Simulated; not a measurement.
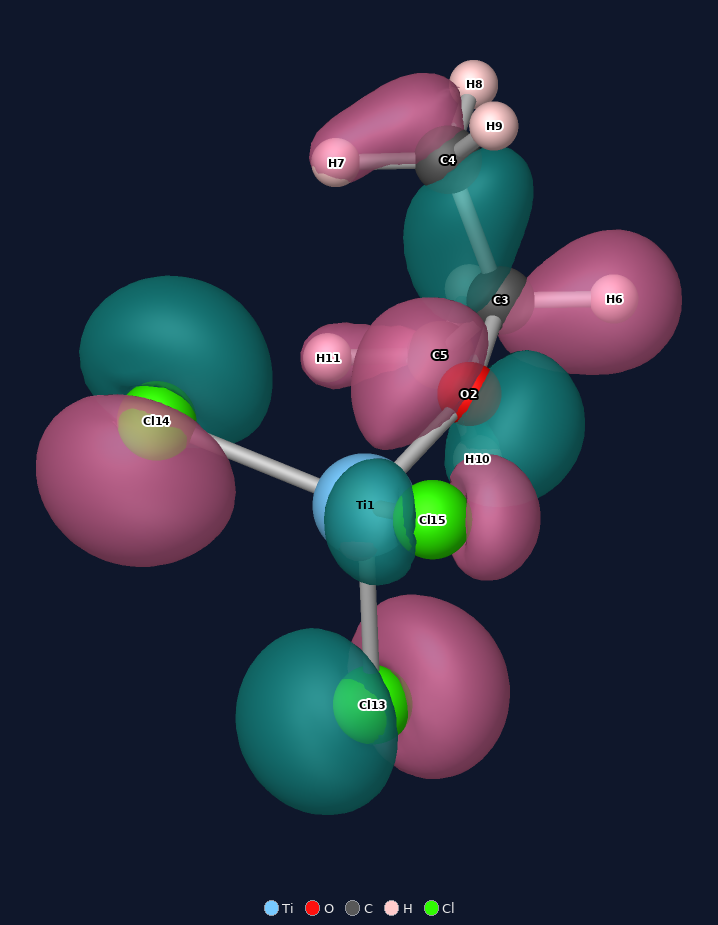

*C$_{3}$H$_{7}$Cl$_{3}$OTi. The HOMO at ±0.1 Å⁻³ᐟ² (teal and pink are the two phases), seen at an oblique angle.*

Geometry: r2SCAN-D4/def2-SVP.

Computed with RKS PBE0-D4/def2-TZVP.

```xyz
15

Ti   -0.8900   -0.7863   -1.9808
O    -0.0516   -0.8408   -0.4741
C     0.5498   -0.2596    0.6852
C    -0.5377   -0.0143    1.7163
C     1.2977    0.9960    0.2701
H     1.2626   -1.0181    1.0589
H    -1.2777    0.6998    1.3222
H    -0.0999    0.4026    2.6361
H    -1.0538   -0.9521    1.9685
H     2.0302    0.7695   -0.5188
H     0.5900    1.7490   -0.1129
H     1.8316    1.4238    1.1323
Cl    0.5784   -0.3455   -3.5514
Cl   -2.3191    0.8740   -1.8223
Cl   -1.9107   -2.6979   -2.3291
```

> Describe this orbital and give its energy.

By Hirshfeld shares it lies mainly on Cl14 (about 30 %), O2 (about 20 %), Cl13 (about 20 %) and C3 (about 5 %). Its energy is −8.95 eV.

A run of the PBE0-D4/def2-TZVP single point behind this (15 atoms in its input) took 16 s of wall time on 4 threads of Arm Neoverse V1. The command was `dft run in.yaml --threads 4 --pin off --events-out ev --progress --plain --max-ram 4787MiB`. The host was shared, and the program was a development build.
